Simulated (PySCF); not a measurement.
# C5H8 (1,1-dimethylallene): levels of theory compared

Wanted: a comparison of 6 runs (HF/3-21G, HF/def2-SVP, SVWN5/3-21G, B3LYP/6-31G*, PBE/def2-SVP, PBE0/def2-SVP) of C5H8 (1,1-dimethylallene). 

The calculation is run with PySCF 2.14.0.

## Step 1: The system as given

C5H8: 13 atoms, total charge 0, spin state singlet. As SMILES, `C=C=C(C)C`. The coordinates come from a PBE0-D4/def2-TZVP relaxation.

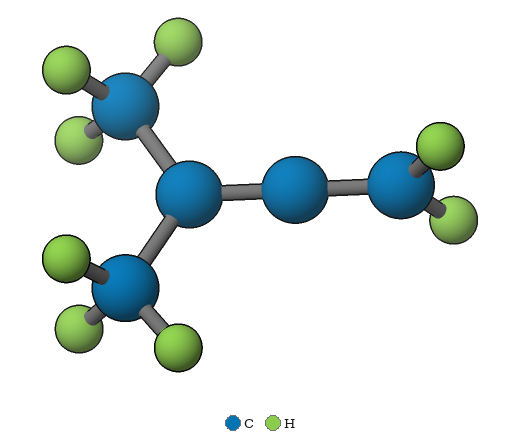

The structure, seen from a chosen angle (carbon blue, hydrogen green).

## Step 2: Energy and forces at HF/3-21G (run 1)

The input, run.py:

```python
from pyscf import gto

molecule = gto.M(
    atom='''
C     -3.440851     1.256989    -2.676400
C     -1.575862     0.576064    -1.225487
C      0.293078    -0.106807     0.228222
C      1.570514     1.731121     1.970984
C      1.271710    -2.769413     0.239863
H     -5.389197     1.140979    -2.041093
H     -3.116480     1.965882    -4.575178
H      1.430938     1.083626     3.931386
H      0.738921     3.609736     1.840801
H      3.585680     1.870621     1.521985
H      1.115373    -3.587910     2.133954
H      3.276747    -2.803976    -0.270533
H      0.239409    -3.966913    -1.078467
''',
    max_memory=1860,
    spin=0,
    verbose=3,
    basis='3-21g',
    unit='bohr',
)

hf = molecule.RHF()
hf.conv_tol = 1e-10
hf.kernel()
if not hf.converged:
    hf = hf.newton().run(hf.mo_coeff, hf.mo_occ)

e_final = hf.e_tot
print(f'total energy: {e_final:.8f} hartree')
grad = hf.nuc_grad_method().kernel()
hf.analyze()
```

The run is started by

```sh
$ OMP_NUM_THREADS=1 python run.py
```

What it wrote:

```text
converged SCF energy = -192.862629021023
[... 14 lines left out ...]
MO #5   energy= -11.1660817972075  occ= 2
[... 7 lines left out ...]
MO #13  energy= -0.58724264831421  occ= 2
[... 7 lines left out ...]
MO #21  energy= 0.194621748175322  occ= 0
[... 7 lines left out ...]
MO #29  energy= 0.418838993545676  occ= 0
[... 7 lines left out ...]
MO #37  energy= 0.98127848459463   occ= 0
[... 7 lines left out ...]
MO #45  energy= 1.25919689521429   occ= 0
[... 7 lines left out ...]
MO #53  energy= 1.43544290840625   occ= 0
[... 7 lines left out ...]
MO #61  energy= 2.26866078511657   occ= 0
[... 14 lines left out ...]
Dipole moment(X, Y, Z, Debye):  0.43441, -0.15884,  0.33763
```

Wall time 4.2 s (1 thread of Intel Xeon at 2.50GHz (Skylake/Cascade Lake), shared host); peak memory 0.13 GiB.

## Step 3: Energy and forces at HF/def2-SVP (run 2)

The input, input.py:

```python
# C=C=C(C)C
from pyscf import gto

system = gto.M(
    atom='''
C   -1.820820   0.665170  -1.416290
C   -0.833910   0.304840  -0.648500
C    0.155090  -0.056520   0.120770
C    0.831080   0.916070   1.043000
C    0.672960  -1.465510   0.126930
H   -2.851840   0.603780  -1.080100
H   -1.649170   1.040300  -2.421080
H    0.757220   0.573430   2.080400
H    0.391020   1.910190   0.974110
H    1.897460   0.989890   0.805400
H    0.590230  -1.898640   1.129240
H    1.733980  -1.483800  -0.143160
H    0.126690  -2.099200  -0.570700
''',
    verbose=3,
    basis='def2-svp',
    max_memory=1860,
)

mf = system.RHF()
mf.conv_tol = 1e-10
mf.kernel()
if not mf.converged:
    mf = mf.newton().run(mf.mo_coeff, mf.mo_occ)

e_final = mf.e_tot
print(f'total energy: {e_final:.8f} hartree')
grad = mf.nuc_grad_method().kernel()
dip = mf.dip_moment()
pop, q = mf.mulliken_pop()
```

The run is started by

```sh
$ OMP_NUM_THREADS=1 python input.py
```

What it wrote:

```text
converged SCF energy = -193.799428085912
total energy: -193.79942809 hartree
[... 8 lines left out ...]
Dipole moment(X, Y, Z, Debye):  0.48612, -0.17773,  0.37786
[... 124 lines left out ...]
charge of   12H =      0.04187
```

Run time: 27 s. Hardware: 1 thread of Intel Xeon at 2.50GHz (Skylake/Cascade Lake), shared host; peak memory 0.26 GiB.

Run 3 isn't shown in full; the table further down has it.

## Step 4: Energy and forces at B3LYP/6-31G(d) (Cartesian functions) (run 4)

The input, geometry.xyz:

```xyz
13

C     -1.820820     0.665170    -1.416290
C     -0.833910     0.304840    -0.648500
C      0.155090    -0.056520     0.120770
C      0.831080     0.916070     1.043000
C      0.672960    -1.465510     0.126930
H     -2.851840     0.603780    -1.080100
H     -1.649170     1.040300    -2.421080
H      0.757220     0.573430     2.080400
H      0.391020     1.910190     0.974110
H      1.897460     0.989890     0.805400
H      0.590230    -1.898640     1.129240
H      1.733980    -1.483800    -0.143160
H      0.126690    -2.099200    -0.570700
```

The input, calc.py:

```python
import pyscf.grad
from pyscf import gto, dft

system = gto.M(
    atom='geometry.xyz',
    spin=0,
    max_memory=1860,
    verbose=4,
    basis='6-31g*',
    cart=True,
)

mf = dft.RKS(system)
mf.xc = 'b3lyp'
mf.grids.level = 5
mf.conv_tol = 1e-10
mf.kernel()
if not mf.converged:
    mf = mf.newton().run(mf.mo_coeff, mf.mo_occ)

e_final = mf.e_tot
print('E(%s) = %.9f' % ('B3LYP', e_final))
grad = mf.Gradients().kernel()
mf.analyze()
```

The run is started by

```sh
$ OMP_NUM_THREADS=1 python calc.py
```

What it wrote:

```text
PySCF version 2.14.0

[... 97 lines left out ...]
Total Energy =                        -195.293747408877948
[... 13 lines left out ...]
MO #7   energy= -0.737120732324207 occ= 2
[... 11 lines left out ...]
MO #19  energy= -0.234983259293463 occ= 2
[... 11 lines left out ...]
MO #31  energy= 0.301746530216359  occ= 0
[... 11 lines left out ...]
MO #43  energy= 0.71770979649676   occ= 0
[... 11 lines left out ...]
MO #55  energy= 0.951579411409881  occ= 0
[... 11 lines left out ...]
MO #67  energy= 1.82524699703966   occ= 0
[... 11 lines left out ...]
MO #79  energy= 2.35518401991106   occ= 0
[... 11 lines left out ...]
MO #91  energy= 4.66964729917562   occ= 0
[... 107 lines left out ...]
Dipole moment(X, Y, Z, Debye):  0.44393, -0.16223,  0.34510
```

Wall time 84 s (1 thread of Intel Xeon at 2.50GHz (Skylake/Cascade Lake), shared host); peak memory 0.93 GiB.

Run 5 isn't shown in full; the table further down has it.

## Step 5: Energy and forces at PBE0/def2-SVP (run 6)

The input, calc.py:

```python
from pyscf import gto, dft

mol = gto.M(
    atom='''
C       -1.820820       0.665170      -1.416290
C       -0.833910       0.304840      -0.648500
C        0.155090      -0.056520       0.120770
C        0.831080       0.916070       1.043000
C        0.672960      -1.465510       0.126930
H       -2.851840       0.603780      -1.080100
H       -1.649170       1.040300      -2.421080
H        0.757220       0.573430       2.080400
H        0.391020       1.910190       0.974110
H        1.897460       0.989890       0.805400
H        0.590230      -1.898640       1.129240
H        1.733980      -1.483800      -0.143160
H        0.126690      -2.099200      -0.570700
''',
    basis='def2-svp',
    verbose=4,
    spin=0,
    charge=0,
    max_memory=1860,
)

calc0 = dft.RKS(mol, xc='pbe0')
calc0.grids.level = 5
calc0.conv_tol = 1e-10
calc0.kernel()
if not calc0.converged:
    calc0 = calc0.newton().run(calc0.mo_coeff, calc0.mo_occ)

e_final = calc0.e_tot
print('E(%s) = %.9f' % ('PBE0', e_final))
grad = calc0.nuc_grad_method().kernel()
calc0.analyze()
```

The run is started by

```sh
$ OMP_NUM_THREADS=1 python calc.py
```

What it wrote:

```text
PySCF version 2.14.0

[... 98 lines left out ...]
Two-electron Energy =                  220.429689023442052
[... 15 lines left out ...]
MO #12  energy= -0.457620113037941 occ= 2
[... 13 lines left out ...]
MO #26  energy= 0.14225627873634   occ= 0
[... 13 lines left out ...]
MO #40  energy= 0.547596843677987  occ= 0
[... 13 lines left out ...]
MO #54  energy= 0.719691791646629  occ= 0
[... 13 lines left out ...]
MO #68  energy= 1.5455463446567    occ= 0
[... 13 lines left out ...]
MO #82  energy= 1.89709598010431   occ= 0
[... 13 lines left out ...]
MO #96  energy= 2.47504769092923   occ= 0
[... 13 lines left out ...]
MO #110 energy= 3.39941361147202   occ= 0
[... 126 lines left out ...]
Dipole moment(X, Y, Z, Debye):  0.48582, -0.17760,  0.37761
```

Run time: 93 s. Hardware: 1 thread of Intel Xeon at 2.50GHz (Skylake/Cascade Lake), shared host; peak memory 1.1 GiB.

## Step 6: The series

```csv
run,level,integration grid,Cartesian functions,energy (Eh),dipole moment (D),HOMO energy (eV),LUMO energy (eV),wall time
1,HF/3-21G,–,no,-192.862629,0.57,-9.29,5.15,4.2 s
2,HF/def2-SVP,–,no,-193.799428,0.64,-9.43,4.79,27 s
3,SVWN5/3-21G,5,no,-192.385439,0.63,-5.55,-0.03,24 s
4,B3LYP/6-31G* (Cartesian functions),5,yes,-195.293747,0.59,-6.39,0.93,84 s
5,PBE/def2-SVP,5,no,-194.872604,0.65,-5.64,-0.22,86 s
6,PBE0/def2-SVP,5,no,-194.904664,0.64,-6.82,0.82,93 s
```

## Step 7: What came out

| quantity | value |
| --- | --- |
| run 6: total energy | -194.90466 Eh |
| run 6: dipole moment | 0.64 D |
| run 6: HOMO energy | -6.82 eV |
| run 6: LUMO energy | 0.82 eV |
| run 6: HOMO–LUMO gap | 7.64 eV |
| run 6: largest force on an atom | 0.555 eV/Å |

In words: The dipole moment (its size) runs from 0.57 D (HF/3-21G) to 0.65 D (PBE/def2-SVP). The two ends differ in method and basis. The HOMO–LUMO gap runs from 5.42 eV (PBE/def2-SVP) to 14.44 eV (HF/3-21G). Totals of different functionals can't be ranked against each other. All runs together took 5.3 min, the longest 93 s.
